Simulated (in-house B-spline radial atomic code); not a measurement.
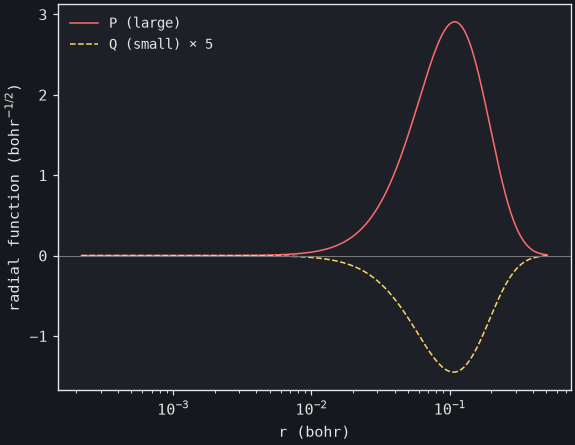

The uranium ion U⁷³⁺; electrons: [Ar] 3d1 (open shells shared over both j by 2j + 1). Computed with an in-house B-spline radial code: Dirac-Coulomb LDA (Slater, VWN5), spherical fractional occupations, Fermi nucleus, basis-set limit.

The plot shows the large and small radial components of one occupied spinor.

Which spinor (n, l, j) is it?

It is 3d5/2. The spinor has κ = −3: the large component has l = 2 and 0 radial nodes, the small one has l = 3. The small component carries 0.98 % of the norm; ⟨r⟩ = 0.128 bohr and the eigenvalue is −8904 eV. The nodes of P give n − l − 1 and its extent picks the shell; Q has as many nodes as P for κ < 0 and one more for κ > 0.

Time and hardware: the calculation behind this took 0.77 s (wall time) on one thread (processor not recorded).
